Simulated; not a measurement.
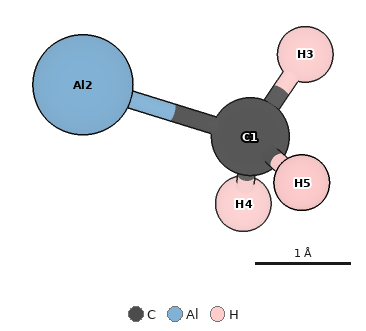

The structure as given in the input (ball-and-stick view, seen at a tilt; atoms are numbered from 1 in the order of the input). Sticks mark near contacts. Bond lengths as drawn: Al–C 1.93 Å and C–H 1.09 Å.

# Run report: CH₃Al, geometry relaxation

CH₃Al, computed with B3LYP/def2-SVP, RKS.

Figures and captions count atoms from 1; the log counts them from 0 in places.

### Output
```
The last accepted step is kept in runs//last_step.txt (removed where the run ends without a failure and the disk answers)
Functional definition: B3LYP
  name "B3LYP"
  parameter a0 = 0.2
  parameter ax = 0.72
  parameter ac = 0.81
  exchange = (1 - a0 - ax)*slater_x + ax*b88_x + a0*exact_x
  correlation = (1 - ac)*vwn_rpa_c + ac*lyp_c
494 factors; integrals over basis functions are off by at most 3.3e-4 eV
mean field evaluation 1: about -7672.8279 eV, gradient 5.2e1 eV
mean field evaluation 2: about -7665.5111 eV, gradient 6.7e1 eV
mean field evaluation 4: about -7679.5954 eV, gradient 5.0e-1 eV
mean field evaluation 8: about -7679.5953 eV, gradient 2.3e-3 eV
mean field -7679.59529360 eV, -282.2199216231 hartree, gradient 3.4e-5 eV, S^2 0.000000; 0 other end points of the search recorded, 0 dependent functions left out
the calculation of the forces begins
reference -7679.59548349 eV, -282.2199286014 hartree; 11, 11 occupied and 36, 36 virtual orbitals, 494 factors
relax step   1: F+E_penalty+E_count = -7679.59529360 eV  Δ(F+E_penalty+E_count) = +0.000e0 eV  max|allowed force component| = 6.505e-1 eV/Å  Δτ_max = 0.0000 Å  (20 SCF iters, accepted)
these checks for a lower state are left out or cut short: starts, cluster_reference, orbital_swaps, neighbouring_geometries, increment
494 factors; integrals over basis functions are off by at most 3.5e-4 eV
mean field evaluation 16: about -7679.6344 eV, gradient 5.4e-6 eV
mean field -7679.63443851 eV, -282.2213601720 hartree, gradient 8.2e-6 eV, S^2 0.000000; 0 other end points of the search recorded, 0 dependent functions left out
the calculation of the forces begins
reference -7679.63462878 eV, -282.2213671643 hartree; 11, 11 occupied and 36, 36 virtual orbitals, 494 factors
relax step   2: F+E_penalty+E_count = -7679.63443851 eV  Δ(F+E_penalty+E_count) = -3.914e-2 eV  max|allowed force component| = 2.867e-1 eV/Å  Δτ_max = 0.0416 Å  (21 SCF iters, accepted)
these checks for a lower state are left out or cut short: starts, cluster_reference, orbital_swaps, neighbouring_geometries, increment
494 factors; integrals over basis functions are off by at most 3.6e-4 eV
mean field -7679.64269852 eV, -282.2216637218 hartree, gradient 8.4e-6 eV, S^2 0.000000; 0 other end points of the search recorded, 0 dependent functions left out
the calculation of the forces begins
reference -7679.64288911 eV, -282.2216707259 hartree; 11, 11 occupied and 36, 36 virtual orbitals, 494 factors
relax step   3: F+E_penalty+E_count = -7679.64269852 eV  Δ(F+E_penalty+E_count) = -8.260e-3 eV  max|allowed force component| = 3.562e-2 eV/Å  Δτ_max = 0.0320 Å  (21 SCF iters, accepted)
these checks for a lower state are left out or cut short: starts, cluster_reference, orbital_swaps, neighbouring_geometries, increment
494 factors; integrals over basis functions are off by at most 3.6e-4 eV
mean field -7679.64276340 eV, -282.2216661060 hartree, gradient 8.7e-6 eV, S^2 0.000000; 0 other end points of the search recorded, 0 dependent functions left out
the calculation of the forces begins
reference -7679.64295405 eV, -282.2216731125 hartree; 11, 11 occupied and 36, 36 virtual orbitals, 494 factors
relax step   4: F+E_penalty+E_count = -7679.64276340 eV  Δ(F+E_penalty+E_count) = -6.488e-5 eV  max|allowed force component| = 2.553e-2 eV/Å  Δτ_max = 0.0036 Å  (19 SCF iters, accepted)
these checks for a lower state are left out or cut short: starts, cluster_reference, orbital_swaps, neighbouring_geometries, increment
494 factors; integrals over basis functions are off by at most 3.6e-4 eV
mean field evaluation 32: about -7679.6428 eV, gradient 2.5e-5 eV
mean field -7679.64279555 eV, -282.2216672875 hartree, gradient 2.5e-5 eV, S^2 0.000000; 0 other end points of the search recorded, 0 dependent functions left out
the calculation of the forces begins
reference -7679.64298619 eV, -282.2216742934 hartree; 11, 11 occupied and 36, 36 virtual orbitals, 494 factors
relax step   5: F+E_penalty+E_count = -7679.64279555 eV  Δ(F+E_penalty+E_count) = -3.215e-5 eV  max|allowed force component| = 4.045e-4 eV/Å  Δτ_max = 0.0014 Å  (16 SCF iters, accepted)
```

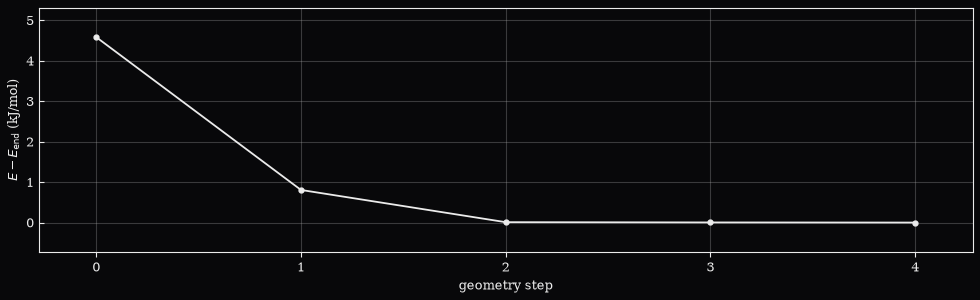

Progress of the relaxation, step by step (the first geometry is step 0 here and step 1 in the log).

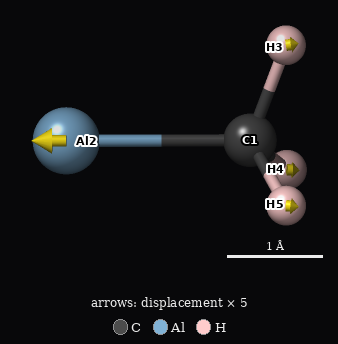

The starting structure with the displacements as yellow arrows, magnified 5 times (ball-and-stick view, seen at a tilt). The two geometries are laid on each other by the best rigid fit. The atom that moves furthest after the best rigid fit is Al2 (0.074 Å). By element the largest moves are Al 0.074 Å, H 0.027 Å, C 0.006 Å. Among the contacts that change: C1–Al2 1.935 → 2.003 Å, C1–H3 1.092 → 1.108 Å. The energy falls by 4.58 kJ/mol in 4 geometry steps. Largest force component: 0.65 eV/Å at the start, 0.0004 eV/Å at the end. (Atoms are counted from 1 in the order of the input.)

```
494 factors; integrals over basis functions are off by at most 3.6e-4 eV
mean field -7679.64279555 eV, -282.2216672875 hartree, gradient 2.5e-5 eV, S^2 0.000000; 1 other end points of the search recorded, 0 dependent functions left out
the calculation of the forces begins
reference -7679.64298619 eV, -282.2216742934 hartree; 11, 11 occupied and 36, 36 virtual orbitals, 494 factors
Total energy: -7679.64298619 eV, -282.2216742934 hartree
Atom 0 at    -0.409077     0.494020    -0.312740 Å, force    -0.000354     0.000405    -0.000245 eV/Å
Atom 1 at     0.739156    -0.892675     0.564947 Å, force     0.000085    -0.000096     0.000057 eV/Å
Atom 2 at     0.052664     1.500426    -0.274745 Å, force    -0.000082    -0.000281     0.000010 eV/Å
Atom 3 at    -1.401872     0.578578     0.171732 Å, force     0.000275    -0.000049    -0.000105 eV/Å
Atom 4 at    -0.592470     0.265851    -1.381294 Å, force     0.000076     0.000022     0.000282 eV/Å
Dipole moment:    -0.087697     0.105908    -0.067034 e Å
```

### Trajectory as extended XYZ (Å, eV, eV/Å), 5 frames, from step=1 to step=5
```
5
Properties=species:S:1:pos:R:3:forces:R:3 step=1 energy=-7679.59529
C    -0.4125    0.4982   -0.3154   -0.0337   0.0375  -0.0233
Al    0.6967   -0.8414    0.5325    0.5386  -0.6505   0.4117
H     0.0652    1.4791   -0.2639    0.1152   0.4963  -0.0401
H    -1.3836    0.5609    0.1808   -0.4735   0.1216   0.1405
H    -0.5774    0.2494   -1.3661   -0.1466  -0.0050  -0.4888
5
Properties=species:S:1:pos:R:3:forces:R:3 step=2 energy=-7679.63444
C    -0.4088    0.4937   -0.3126   -0.0711   0.0849  -0.0535
Al    0.7206   -0.8702    0.5507    0.2374  -0.2867   0.1815
H     0.0580    1.4922   -0.2703    0.0288   0.1541  -0.0161
H    -1.3949    0.5714    0.1757   -0.1462   0.0427   0.0376
H    -0.5864    0.2590   -1.3756   -0.0490   0.0051  -0.1495
5
Properties=species:S:1:pos:R:3:forces:R:3 step=3 energy=-7679.64270
C    -0.4078    0.4925   -0.3118   -0.0296   0.0356  -0.0225
Al    0.7389   -0.8923    0.5647    0.0159  -0.0191   0.0121
H     0.0514    1.4999   -0.2753    0.0139   0.0041   0.0064
H    -1.4012    0.5792    0.1706   -0.0054  -0.0082   0.0123
H    -0.5929    0.2669   -1.3804    0.0053  -0.0124  -0.0083
5
Properties=species:S:1:pos:R:3:forces:R:3 step=4 energy=-7679.64276
C    -0.4099    0.4950   -0.3134    0.0211  -0.0255   0.0162
Al    0.7390   -0.8925    0.5648   -0.0059   0.0072  -0.0046
H     0.0534    1.5004   -0.2744   -0.0051   0.0060  -0.0039
H    -1.4020    0.5781    0.1724   -0.0050   0.0061  -0.0039
H    -0.5921    0.2652   -1.3816   -0.0051   0.0062  -0.0038
5
Properties=species:S:1:pos:R:3:forces:R:3 step=5 energy=-7679.64280
C    -0.4091    0.4940   -0.3127   -0.0004   0.0004  -0.0002
Al    0.7392   -0.8927    0.5649    0.0001  -0.0001   0.0001
H     0.0527    1.5004   -0.2747   -0.0001  -0.0003   0.0000
H    -1.4019    0.5786    0.1717    0.0003   0.0000  -0.0001
H    -0.5925    0.2659   -1.3813    0.0001   0.0000   0.0003
```

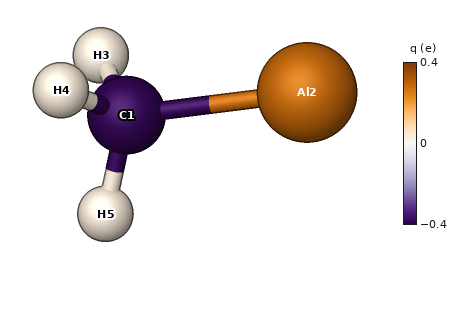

Mulliken charges, as the colour of each atom (ball-and-stick view, seen at a tilt; atoms are numbered from 1 in the order of the input). By element: C −0.38, Al +0.29 and H +0.03 e.

This output came from the following input.

### The input
```yaml
basis:
  gaussian:
    orbitals: def2-SVP
crystal:
  periodic: [false, false, false]
  atoms:
    - {symbol: C, position_ang: [-0.412500, 0.498200, -0.315400]}
    - {symbol: Al, position_ang: [0.696700, -0.841400, 0.532500]}
    - {symbol: H, position_ang: [0.065200, 1.479100, -0.263900]}
    - {symbol: H, position_ang: [-1.383600, 0.560900, 0.180800]}
    - {symbol: H, position_ang: [-0.577400, 0.249400, -1.366100]}
relax: {}
hamiltonian:
  xc: {name: B3LYP}
```

Launch command:
```bash
dft run input.yaml --threads 1 --pin off --max-ram 3480MiB --events-out events.jsonl --progress --plain --runs-dir runs
```

### Key numbers

| quantity | value |
| --- | --- |
| outcome | converged |
| total energy | −282.221674 hartree |
| basis functions | 47 |
| largest force | 0.001 eV/Å |
| SCF solution under orbital rotations | stable |
| dipole moment | 0.73 D |
| hardware | 1 thread of Arm Neoverse V1, 112 GiB of memory available, shared host |
| wall time | 5.7 s |
| peak memory | 0.1 GiB |
